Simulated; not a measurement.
Single-point calculation, with input and output: Zn4CO5

The run: single-point calculation of Zn4CO5 (slab, 10 atoms in the cell). Method and program: DFT, PBE, dispersion d3bj, plane waves, PAW, PAW set soft_1.

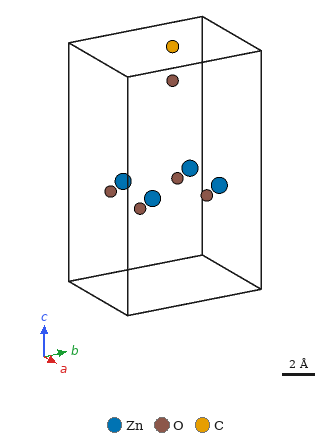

Figure 1. The structure as given in the input (ball-and-stick view of the cell of the calculation, with the vacuum cut short, seen slightly off an axis). An atom can appear more than once, as a periodic image.

Input
```yaml
crystal:
  lattice:
    - [12.36580358, 0.0, 0.0]
    - [-6.18290179, 10.70910004, 0.0]
    - [0.0, 0.0, 34.67647394]
  atoms:
    - { symbol: Zn, position: [0.1666666667, 0.3333333333, 0.2179836512] }
    - { symbol: Zn, position: [0.1666666667, 0.8333333333, 0.2179836512] }
    - { symbol: Zn, position: [0.6666666667, 0.3333333333, 0.2179836512] }
    - { symbol: Zn, position: [0.6666666667, 0.8333333333, 0.2179836512] }
    - { symbol: O, position: [0.3333333333, 0.1666666667, 0.2179836512] }
    - { symbol: O, position: [0.3333333333, 0.6666666667, 0.2179836512] }
    - { symbol: O, position: [0.8333333333, 0.1666666667, 0.2179836512] }
    - { symbol: O, position: [0.8333333333, 0.6666666667, 0.2179836512] }
    - { symbol: O, position: [0.25, 0.6666666667, 0.3923705722] }
    - { symbol: C, position: [0.25, 0.6666666667, 0.4550408719] }
basis:
  ecutwfc: 420
kpoints:
  mp_grid: { grid: [6, 6, 1] }
hamiltonian:
  xc: pbe
  pseudopotentials: { kind: paw, paw: { folder: soft_1 } }
  dispersion: d3bj
scf:
  occupations: { method: gaussian, width: 0.05 }
  max_iter: 75
output:
  forces: true
  eigenvalues: true
efield:
  axis: 3
  dipole_correction: true
  ramp_width: 0.04
```

Command:
```bash
dft run input.yaml --threads 1 --pin off --max-ram 3072MiB --backend cpu --events-out ev --progress --plain --runs-dir out
```

Output
```
Engine: dft, aarch64-unknown-linux-gnu
Pseudopotentials: kind: paw
Pseudopotential: Zn, paw, valence charge 12, recommended cutoff 420 eV (normal), [file]
Pseudopotential: O, paw, valence charge 6, recommended cutoff 420 eV (normal), [file]
Pseudopotential: C, paw, valence charge 4, recommended cutoff 420 eV (normal), [file]
Functional definition: PBE
  parameter kappa = 0.804
  parameter beta = 0.06672455060314922
  exchange = pbe_x(kappa = kappa, mu = beta*pi^2/3)
  correlation = pbe_c(beta = beta)
name one with --spill-dir DIR, on a local disk that has 1.37 GiB free on top of a fifth of its size, which is kept free (a 1 TiB disk: 206.17 GiB free)
with nothing else changed it takes a maximum of at least 3.73 GiB, with nothing to spare, and 4.10 GiB leaves up to a tenth: --max-ram 4.10GiB where that set the maximum, else more of the term that did, and with no share typed, where 4.10 GiB is over 0.88 of the host's memory or its container's limit, a share of 0.88 or more that holds the maximum too (--max-ram-frac F), where one does; The budget is ten elevenths of this run's memory maximum, which was set by `override`, `--max-ram`. Only more of that lifts it, as far as the next of its terms, where there is one: `probe`, the memory found free on the host or within its container's limit (plus what this process already holds); `hard-limit-fraction`, `--max-ram-frac`'s share of the host's memory or its container's limit, at most the whole. Or run on fewer --threads (every phase holds memory for each worker), or reduce the deck (k-points, bands, cutoff, basis.xc_grid; a resume cannot: its deck is fixed); --dry-run prints the memory plan (there is none under scf.eigensolver.kind: dense, nor of a phonons: deck that is refused for the q-mesh of its integrals; under relax.cell it leaves out what runs after the relaxation; the manual's page Python interface lists what else it leaves out, under The engine at run.memory_plan())
```

Outcome

| quantity | value |
| --- | --- |
| outcome | refused by the program |
| hardware | 1 thread of Arm Neoverse V2, 24 GiB of memory available, shared host |

This input holds a deliberate fault: a lattice typed in bohr (`crystal.lattice`). Numbers in bohr are read as ångström, so the cell is 1.89 times too large and the atoms hardly bond. The program refused the input: “memory limit exceeded: the `scf loop` phase needs 3.72 GiB against the run's memory maximum of 3.00 GiB; largest carriers: wavefunctions 1.36 GiB, ion tables 0.63 GiB, density mixer 0.33 GiB, eigensolver slots 0.28 GiB, unmodelled-tail allowance 0.28 GiB …”

Cost: the run behind this (10 atoms in its input) lasted 4 s of wall time on one thread of Arm Neoverse V2. The machine was shared with other jobs. The program was a development build.
